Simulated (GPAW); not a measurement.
# A Ag chain with two C atoms in line: relaxation, then transmission at several levels

How well does a Ag chain with two C atoms in line conduct once its atoms have relaxed, and how much do cheaper levels lose?

Method: GPAW LCAO, PAW setups; relaxation of the junction within the symmetry of its start, lead ends held, in the first sound run; inputs show where later runs differ, in GPAW 26.7.0.

## 1. Set-up

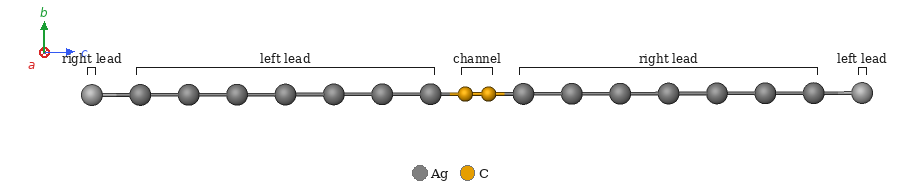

Start, viewed from the side, with the c axis across the page; silver grey, carbon orange. Some periodic images of atoms are drawn too.

The cell holds 16 atoms: 14 Ag and 2 C. Its edges and angles: a = 9.000 Å, b = 9.000 Å, c = 39.688 Å, α = 90.0°, β = 90.0°, γ = 90.0°. Regions: left lead, 7 atoms (7 Ag); channel, 2 atoms (2 C); right lead, 7 atoms (7 Ag). Vacuum lies along a and b. The structure is stacked along c, and the current runs across the ab planes.

## 2. Relaxing the atoms

Transmission follows bond lengths closely, so the atoms between the held lead ends are relaxed first, within whatever symmetry the start has.

run.py

```python
import json
from ase import Atoms
from ase.constraints import FixAtoms
from ase.optimize import BFGS
from gpaw import GPAW, FermiDirac

device = Atoms(
    ['Ag', 'Ag', 'Ag', 'Ag', 'Ag', 'Ag', 'Ag', 'C', 'C', 'Ag', 'Ag', 'Ag', 'Ag', 'Ag', 'Ag', 'Ag'],
    positions=[
        [4.50000, 4.50000, 1.33000],
        [4.50000, 4.50000, 3.99000],
        [4.50000, 4.50000, 6.65000],
        [4.50000, 4.50000, 9.31000],
        [4.50000, 4.50000, 11.97000],
        [4.50000, 4.50000, 14.63000],
        [4.50000, 4.50000, 17.29000],
        [4.50000, 4.50000, 19.20420],
        [4.50000, 4.50000, 20.48420],
        [4.50000, 4.50000, 22.39840],
        [4.50000, 4.50000, 25.05840],
        [4.50000, 4.50000, 27.71840],
        [4.50000, 4.50000, 30.37840],
        [4.50000, 4.50000, 33.03840],
        [4.50000, 4.50000, 35.69840],
        [4.50000, 4.50000, 38.35840]],
    cell=[[9.0, 0.0, 0.0], [0.0, 9.0, 0.0], [0.0, 0.0, 39.6884]],
    pbc=True)

device.set_constraint(FixAtoms([0, 1, 2, 3, 4, 5, 10, 11, 12, 13, 14, 15]))
device.calc = GPAW(mode='lcao', basis='dzp', xc='PBE', h=0.18,
                   kpts={'size': (1, 1, 2), 'gamma': True},
                   symmetry={'tolerance': 1e-3, 'extra_ids': [1, 1, 1, 1, 1, 1, 0, 0, 0, 0, 1, 1, 1, 1, 1, 1]},
                   occupations=FermiDirac(0.1), maxiter=250,
                   mixer=dict(beta=0.1, nmaxold=8, weight=100.0),
                   convergence=dict(density=0.0001), txt='relax.txt')
path = []
opt = BFGS(device, maxstep=0.15)
opt.attach(lambda: path.append((device.get_potential_energy(), device.positions.tolist(), device.get_forces().tolist())))
relaxed = bool(opt.run(fmax=0.05, steps=50))
json.dump(dict(relaxed=relaxed, path=path, positions=device.positions.tolist(), moments=device.get_magnetic_moments().tolist(),
               forces=device.get_forces(apply_constraint=False).tolist()), open('result.json', 'w'))
```

On the command line:

```sh
OMP_NUM_THREADS=1 OPENBLAS_NUM_THREADS=1 python run.py
```

What it wrote:

```text
Step          Energy          fmax
BFGS:    0      -25.828668        2.043547
BFGS:    1      -25.819106        3.582605
BFGS:    2      -25.892728        0.595075
BFGS:    3      -25.905966        0.397640
BFGS:    4      -25.914730        0.105975
BFGS:    5      -25.914849        0.031456
```

Elapsed: 7.4 min, on 1 thread of Arm Neoverse V1, shared host; peak memory 1.9 GiB.

The steps of the relaxation:

```
step  energy less that of the first step (eV)  largest force (eV/Å)
   1                                   0.0000                2.0435
   2                                   0.0041                3.5826
   3                                  -0.0652                0.5951
   4                                  -0.0770                0.3976
   5                                  -0.0847                0.1060
   6                                  -0.0847                0.0315
```

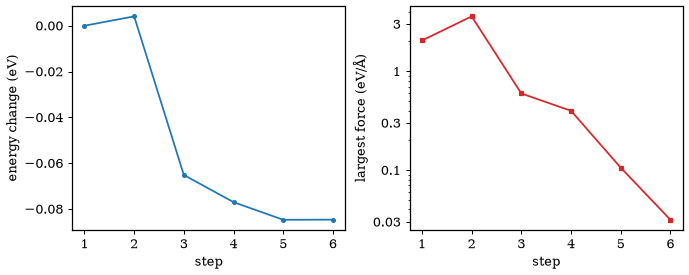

Energy and largest force along the relaxation.

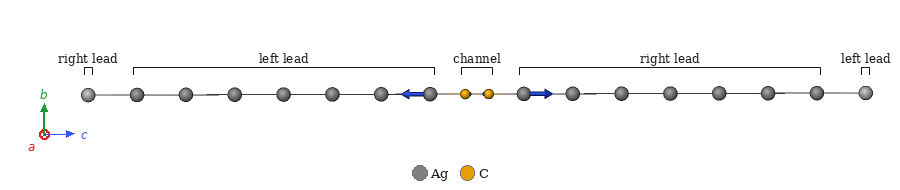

Displacements in the relaxation, exaggerated; the longest in the cell stands for 0.06 Å. Some periodic images of atoms are drawn too.

The atoms that moved most (Å):

```
atom     dx     dy      dz  length
 Ag7  0.000  0.000  -0.059   0.059
Ag10  0.000  0.000   0.059   0.059
  C9  0.000  0.000  -0.006   0.006
  C8  0.000  0.000   0.006   0.006
```

Final coordinates:

```cif
data_structure
_symmetry_space_group_name_H-M 'P 1'
_symmetry_Int_Tables_number 1
_cell_length_a 9.0000
_cell_length_b 9.0000
_cell_length_c 39.6884
_cell_angle_alpha 90.000
_cell_angle_beta 90.000
_cell_angle_gamma 90.000
_cell_volume 3214.76
loop_
_atom_site_label
_atom_site_type_symbol
_atom_site_fract_x
_atom_site_fract_y
_atom_site_fract_z
_atom_site_occupancy
Ag1 Ag 0.50000 0.50000 0.03351 1
Ag2 Ag 0.50000 0.50000 0.10053 1
Ag3 Ag 0.50000 0.50000 0.16756 1
Ag4 Ag 0.50000 0.50000 0.23458 1
Ag5 Ag 0.50000 0.50000 0.30160 1
Ag6 Ag 0.50000 0.50000 0.36862 1
Ag7 Ag 0.50000 0.50000 0.43416 1
C8 C 0.50000 0.50000 0.48403 1
C9 C 0.50000 0.50000 0.51597 1
Ag10 Ag 0.50000 0.50000 0.56584 1
Ag11 Ag 0.50000 0.50000 0.63138 1
Ag12 Ag 0.50000 0.50000 0.69840 1
Ag13 Ag 0.50000 0.50000 0.76542 1
Ag14 Ag 0.50000 0.50000 0.83244 1
Ag15 Ag 0.50000 0.50000 0.89947 1
Ag16 Ag 0.50000 0.50000 0.96649 1
```

The relaxation lowered the energy of the cell by 0.0847 eV (energies extrapolated to zero smearing; the optimiser's log prints free energies). The largest force left on a free atom is 0.031 eV/Å.

## 3. Double-zeta polarised basis

The script solves lead and junction separately, takes H and S in the orbital basis, and joins semi-infinite leads through their self-energies; the dzp basis is the working standard.

This step: GPAW LCAO, PAW setups; Landauer transmission from Green's functions with principal layers (ASE), zero bias (GPAW 26.7.0).

run.py

```python
import json
import numpy as np
from ase import Atoms
from ase.transport.calculators import TransportCalculator
from gpaw import GPAW, FermiDirac
from gpaw.lcao.tools import get_lcao_hamiltonian
from scipy.linalg import eigh

# The junction with lead layers at both ends, along the third cell vector
device = Atoms(
    ['Ag', 'Ag', 'Ag', 'Ag', 'Ag', 'Ag', 'Ag', 'C', 'C', 'Ag', 'Ag', 'Ag', 'Ag', 'Ag', 'Ag', 'Ag'],
    positions=[
        [4.50000, 4.50000, 1.33000],
        [4.50000, 4.50000, 3.99000],
        [4.50000, 4.50000, 6.65000],
        [4.50000, 4.50000, 9.31000],
        [4.50000, 4.50000, 11.97000],
        [4.50000, 4.50000, 14.63000],
        [4.50000, 4.50000, 17.23095],
        [4.50000, 4.50000, 19.21052],
        [4.50000, 4.50000, 20.47788],
        [4.50000, 4.50000, 22.45745],
        [4.50000, 4.50000, 25.05840],
        [4.50000, 4.50000, 27.71840],
        [4.50000, 4.50000, 30.37840],
        [4.50000, 4.50000, 33.03840],
        [4.50000, 4.50000, 35.69840],
        [4.50000, 4.50000, 38.35840]],
    cell=[[9.0, 0.0, 0.0], [0.0, 9.0, 0.0], [0.0, 0.0, 39.6884]],
    pbc=True)

# One principal layer of the lead: the first 4 atoms of the device
lead = Atoms(
    ['Ag', 'Ag', 'Ag', 'Ag'],
    positions=[
        [4.50000, 4.50000, 1.33000],
        [4.50000, 4.50000, 3.99000],
        [4.50000, 4.50000, 6.65000],
        [4.50000, 4.50000, 9.31000]],
    cell=[[9.0, 0.0, 0.0], [0.0, 9.0, 0.0], [0.0, 0.0, 10.64]],
    pbc=True)

settings = dict(mode='lcao', basis='dzp', xc='PBE', h=0.2,
                occupations=FermiDirac(0.1), maxiter=250,
                mixer=dict(beta=0.1, nmaxold=8, weight=100.0),
                convergence=dict(density=0.0001))
energies = np.arange(-2, 2 + 1e-9, 0.025)
eta = 0.0001
n1, n2 = 1, 1
# k and -k transmit alike, so half of the mesh across the current serves
mesh = [(i, j) for i in range(n1) for j in range(n2) if (i, j) <= (-i % n1, -j % n2)]
weights = np.array([1 if (i, j) == (-i % n1, -j % n2) else 2 for i, j in mesh]) / (n1 * n2)

# [... helper functions left out ...]
fermi_lead = ground_state(lead, (1, 1, 11), 'lead.txt')
fermi_device = ground_state(device, (1, 1, 2), 'device.txt')
# [... loop over the mesh left out, but for ...]
        # Shift the lead onto the potential of the device's first layer
        shift = ((H[:, 0, 0] - H0[:, 0, 0]) / S0[0, 0]).real.mean()
# [...]
kT = 8.617333e-5 * 300
bias = [0.1, 0.2, 0.5, 1.0, 1.5, 2.0]
# [... integrals and printing left out ...]
```

What it wrote:

```text
basis functions: device 404, principal layer 108
Fermi level: lead -3.7843 eV, device -4.0364 eV; lead shifted by 0.0002 eV
largest coupling past the next layer 3.56e-05 eV, largest misfit of the first layer 0.088 eV
  E-E_F (eV)   T (one spin)  channels
    -2.000    3.6756e-01    3.0000
    -1.975    3.2909e-01    3.0000
    -1.950    2.9127e-01    3.0000
    -1.925    2.5475e-01    3.0000
    -1.900    2.2012e-01    3.0000
    -1.875    1.8771e-01    3.0000
    -1.850    1.5734e-01    3.0000
    -1.825    1.2788e-01    3.0000
    -1.800    9.6089e-02    3.0000
    -1.775    5.6426e-02    1.0000
    -1.750    5.0839e-02    1.0000
    -1.725    4.4993e-02    1.0000
    -1.700    3.8777e-02    1.0000
    -1.675    3.1953e-02    1.0000
    -1.650    2.4038e-02    1.0000
    -1.625    1.4038e-02    1.0000
[...]
1.825    3.7796e-02    1.0000
     1.850    3.7545e-02    1.0000
     1.875    3.7300e-02    1.0000
     1.900    3.7060e-02    1.0000
     1.925    3.6824e-02    1.0000
     1.950    3.6592e-02    1.0000
     1.975    3.6364e-02    1.0000
     2.000    3.6139e-02    1.0000
conductance at 300 K: 0.20431 G0 a cell; thermopower 16.35 uV/K
current from the zero-bias T(E) at 0.1 V: 1.586 uA
current from the zero-bias T(E) at 0.2 V: 3.1905 uA
current from the zero-bias T(E) at 0.5 V: 8.3719 uA
current from the zero-bias T(E) at 1.0 V: 22.19 uA
current from the zero-bias T(E) at 1.5 V: 34.256 uA
current from the zero-bias T(E) at 2.0 V: 36.622 uA
```

Run time: 2.2 min. Hardware: 1 thread; peak memory 1.4 GiB.

This step gave:

```yaml
conductance: 0.2043 G₀
thermopower: 16.35 μV/K
largest_coupling_past_the_next_principal_layer: 3.56e-5 eV
largest_misfit_of_the_first_principal_layer: 0.08780 eV
shift_that_aligns_the_lead: 2.22e-4 eV
basis_functions_of_the_junction: 404
basis_functions_of_a_principal_layer: 108
transmission_at_the_fermi_level_one_spin: 0.2033
open_channels_of_the_lead_at_the_fermi_level_one_spin: 1
```

One spin. The transmission, zone mean by energy, zero at the Fermi level:

```
energy (eV)  transmission, zone mean
    -2.0000                    0.368
    -1.7500                   0.0508
    -1.5000                   1.7e-9
    -1.2500                   1.9e-9
    -1.0000                  0.00727
    -0.7500                    0.160
    -0.5000                    0.985
    -0.2500                    0.364
     0.0000                    0.203
     0.2500                    0.117
     0.5000                   0.0773
     0.7500                   0.0602
     1.0000                   0.0516
     1.2500                   0.0459
     1.5000                   0.0417
     1.7500                   0.0386
     2.0000                   0.0361
```

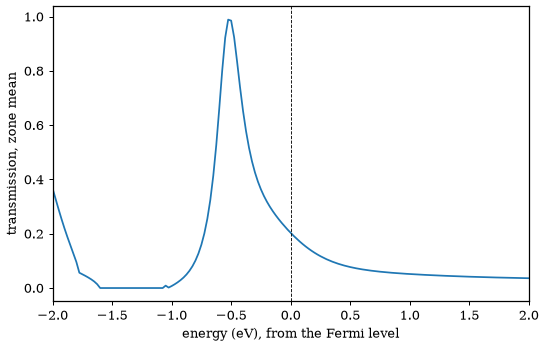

Transmission, zone mean, plotted against energy.

Crossings of the lead's bands, unfolded to its shortest repeat. The open channels, zone mean by energy, zero at the Fermi level:

```
energy (eV)  open channels, zone mean
    -2.0000                         3
    -1.7500                         1
    -1.5000                         0
    -1.2500                         0
    -1.0000                         1
    -0.7500                         1
    -0.5000                         1
    -0.2500                         1
     0.0000                         1
     0.2500                         1
     0.5000                         1
     0.7500                         1
     1.0000                         1
     1.2500                         1
     1.5000                         1
     1.7500                         1
     2.0000                         1
```

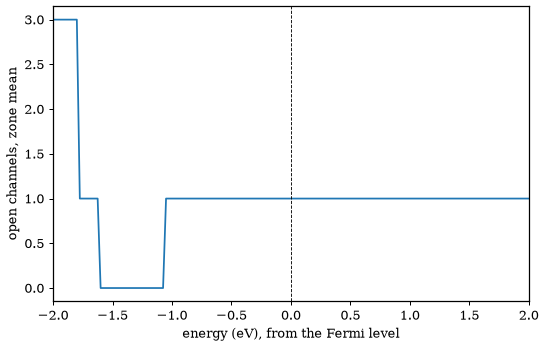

Open channels, zone mean, plotted against energy.

Not self-consistent under bias; the bias window is split evenly. Table of current through one cell, from the zero-bias transmission by bias:

```
bias (V)  current through one cell, from the zero-bias transmission (μA)
   0.100                                                            1.59
   0.200                                                            3.19
   0.500                                                            8.37
   1.000                                                            22.2
   1.500                                                            34.3
   2.000                                                            36.6
```

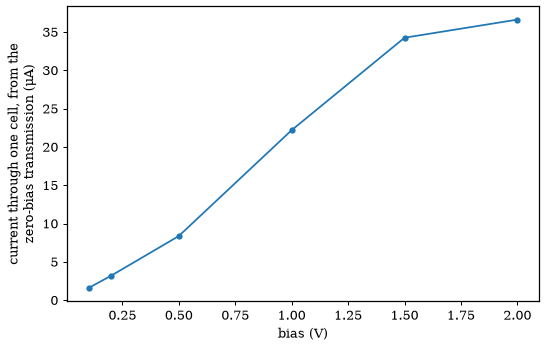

Current through one cell, from the zero-bias transmission, plotted against bias.

Transmission of the three most open eigenchannels against energy, zero at the Fermi level:

```
energy (eV)  channel 1  channel 2  channel 3
     -2.000      0.135      0.135     0.0980
     -1.800     0.0618     0.0171     0.0171
     -1.600     4.8e-6     1.7e-9          0
     -1.400     1.8e-9          0          0
     -1.200     2.4e-9          0          0
     -1.000    0.00727    1.4e-10    2.3e-11
     -0.800      0.101     1.5e-9          0
     -0.600      0.660     1.6e-9          0
     -0.400      0.652     1.7e-9          0
     -0.200      0.318     1.7e-9          0
      0.000      0.203     1.7e-9          0
      0.200      0.130     1.8e-9          0
      0.400     0.0893     1.8e-9          0
      0.600     0.0688     1.8e-9          0
      0.800     0.0581     1.8e-9          0
      1.000     0.0516     1.8e-9          0
      1.200     0.0469     1.8e-9          0
      1.400     0.0433     1.9e-9          0
      1.600     0.0404     1.9e-9          0
      1.800     0.0381     1.8e-9          0
      2.000     0.0361     1.8e-9          0
```

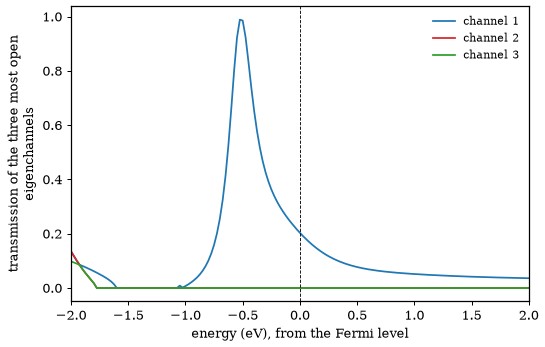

Transmission of the three most open eigenchannels, plotted against energy.

Couplings past the next layer reach 3.6e-5 eV, small enough to drop; the matrix elements of the cell's first layer differ from the bulk lead's by up to 0.088 eV. That layer keeps its own values in the calculation, and only beyond it is the lead taken as perfect. The Fermi levels of lead and junction count from different zeros of potential, one for each periodic cell; with both set to zero, the small remaining shift is what aligns them. By hand: G = 0.2043 × 77.48 μS = 15.8 μS, a resistance of 63.2 kΩ; at 0.1 V a linear junction would pass 1.58 μA, and the integral over the bias window gives 1.59 μA. Mott's formula, S = -(π²/3)(k_B²T/e) d ln T/dE, has the prefactor 7.33 μV/K·eV at 300 K; T = 0.2149 at -0.025 eV and 0.1923 at 0.025 eV give a slope of -2.23 per eV and S = 16.3 μV/K, beside 16.3 μV/K from the thermal integral, which interpolates the same grid.

## 4. GPAW, szp: basis = "szp(dzp)"

The second zeta is dropped, the polarisation orbitals stay.

run.py: that of step 3 with these lines changed.

```diff
@@ -42,3 +42,3 @@
 
-settings = dict(mode='lcao', basis='dzp', xc='PBE', h=0.2,
+settings = dict(mode='lcao', basis='szp(dzp)', xc='PBE', h=0.2,
                 occupations=FermiDirac(0.1), maxiter=250,
```

What it wrote:

```text
basis functions: device 228, principal layer 60
Fermi level: lead -3.7331 eV, device -4.0469 eV; lead shifted by -0.0007 eV
largest coupling past the next layer 3.56e-05 eV, largest misfit of the first layer 0.099 eV
  E-E_F (eV)   T (one spin)  channels
    -2.000    2.8230e-01    3.0000
    -1.975    2.5710e-01    3.0000
    -1.950    2.3180e-01    3.0000
    -1.925    2.0698e-01    3.0000
    -1.900    1.8328e-01    3.0000
    -1.875    1.6129e-01    3.0000
    -1.850    1.4135e-01    3.0000
    -1.825    1.2344e-01    3.0000
    -1.800    1.0700e-01    3.0000
    -1.775    8.9825e-02    3.0000
    -1.750    5.9964e-02    1.0000
    -1.725    5.4033e-02    1.0000
    -1.700    4.8171e-02    1.0000
    -1.675    4.2313e-02    1.0000
    -1.650    3.6142e-02    1.0000
    -1.625    2.8625e-02    1.0000
[...]
1.825    4.0878e-02    1.0000
     1.850    4.0741e-02    1.0000
     1.875    4.0610e-02    1.0000
     1.900    4.0483e-02    1.0000
     1.925    4.0359e-02    1.0000
     1.950    4.0239e-02    1.0000
     1.975    4.0121e-02    1.0000
     2.000    4.0005e-02    1.0000
conductance at 300 K: 0.17844 G0 a cell; thermopower 15.52 uV/K
current from the zero-bias T(E) at 0.1 V: 1.3847 uA
current from the zero-bias T(E) at 0.2 V: 2.7824 uA
current from the zero-bias T(E) at 0.5 V: 7.244 uA
current from the zero-bias T(E) at 1.0 V: 19.331 uA
current from the zero-bias T(E) at 1.5 V: 31.464 uA
current from the zero-bias T(E) at 2.0 V: 33.54 uA
```

Run time: 71 s. Hardware: 1 thread; peak memory 1.4 GiB.

This step gave:

* conductance: 0.1784 G₀
* thermopower: 15.52 μV/K
* largest misfit of the first principal layer: 0.09902 eV
* shift that aligns the lead: -7.25e-4 eV
* basis functions of the junction: 228
* basis functions of a principal layer: 60
* transmission at the Fermi level (one spin): 0.1778

One spin. Transmission, zone mean against energy, zero at the Fermi level:

```
energy (eV)  transmission, zone mean
    -2.0000                    0.282
    -1.7500                   0.0600
    -1.5000                  6.0e-10
    -1.2500                  7.7e-10
    -1.0000                  0.00464
    -0.7500                    0.141
    -0.5000                    0.935
    -0.2500                    0.305
     0.0000                    0.178
     0.2500                    0.104
     0.5000                   0.0703
     0.7500                   0.0564
     1.0000                   0.0500
     1.2500                   0.0461
     1.5000                   0.0432
     1.7500                   0.0413
     2.0000                   0.0400
```

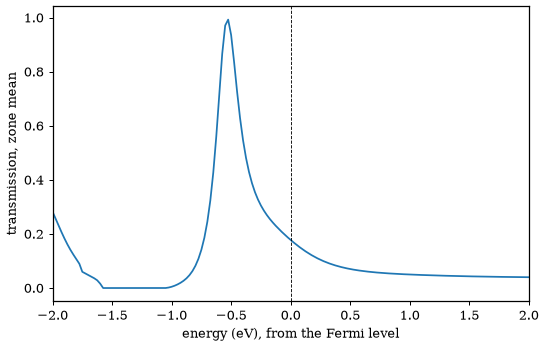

Transmission, zone mean against energy.

Crossings of the lead's bands, unfolded to its shortest repeat. The open channels, zone mean by energy, zero at the Fermi level:

```
energy (eV)  open channels, zone mean
     -2.000                         3
     -1.500                         0
     -1.000                         1
     -0.500                         1
      0.000                         1
      0.500                         1
      1.000                         1
      1.500                         1
      2.000                         1
```

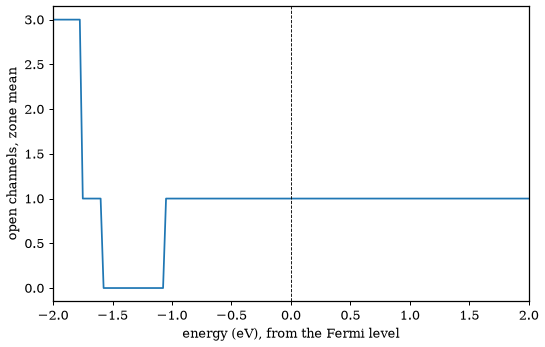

Open channels, zone mean against energy.

Not self-consistent under bias; the bias window is split evenly. The current through one cell, from the zero-bias transmission by bias:

```
bias (V)  current through one cell, from the zero-bias transmission (μA)
   0.100                                                            1.38
   0.200                                                            2.78
   0.500                                                            7.24
   1.000                                                            19.3
   1.500                                                            31.5
   2.000                                                            33.5
```

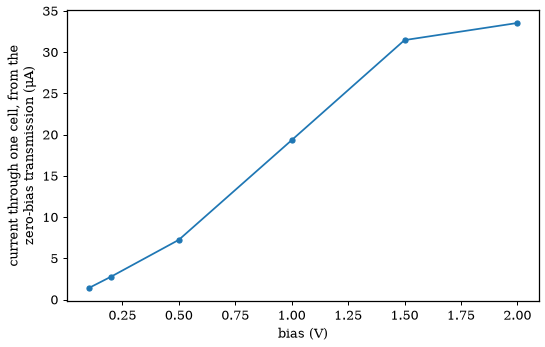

Current through one cell, from the zero-bias transmission, plotted against bias.

The transmission of the three most open eigenchannels by energy, zero at the Fermi level:

```
energy (eV)  channel 1  channel 2  channel 3
     -2.000      0.110     0.0861     0.0861
     -1.800     0.0718     0.0176     0.0176
     -1.600     0.0162    5.9e-10          0
     -1.400    6.2e-10          0          0
     -1.200    4.6e-10          0          0
     -1.000    0.00464    4.1e-10          0
     -0.800     0.0823    6.2e-10          0
     -0.600      0.714    6.6e-10          0
     -0.400      0.546    6.8e-10          0
     -0.200      0.270    6.9e-10          0
      0.000      0.178    7.0e-10          0
      0.200      0.116    7.1e-10          0
      0.400     0.0804    7.1e-10          0
      0.600     0.0632    7.0e-10          0
      0.800     0.0548    6.9e-10          0
      1.000     0.0500    6.8e-10          0
      1.200     0.0467    6.6e-10          0
      1.400     0.0443    6.5e-10          0
      1.600     0.0424    6.4e-10          0
      1.800     0.0410    6.2e-10          0
      2.000     0.0400    6.1e-10          0
```

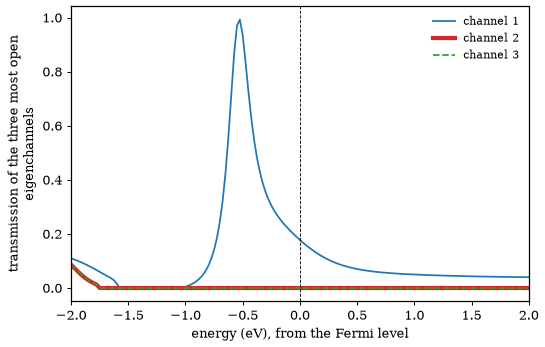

Transmission of the three most open eigenchannels, plotted against energy.

The conductance, 0.178 G₀, lies 13 % below that of the dzp run.

(Part 1 of 2 ends here.)

[Logs are printed without paths, hosts, clocks, repeated set-up lines and the standing remarks that a program may print on its own settings, such as how far it seeks lower states.]

[Hosts, paths, dates, database ids (printed as entryN), source tags and the programs' standing remarks are cut or masked in the printed files.]
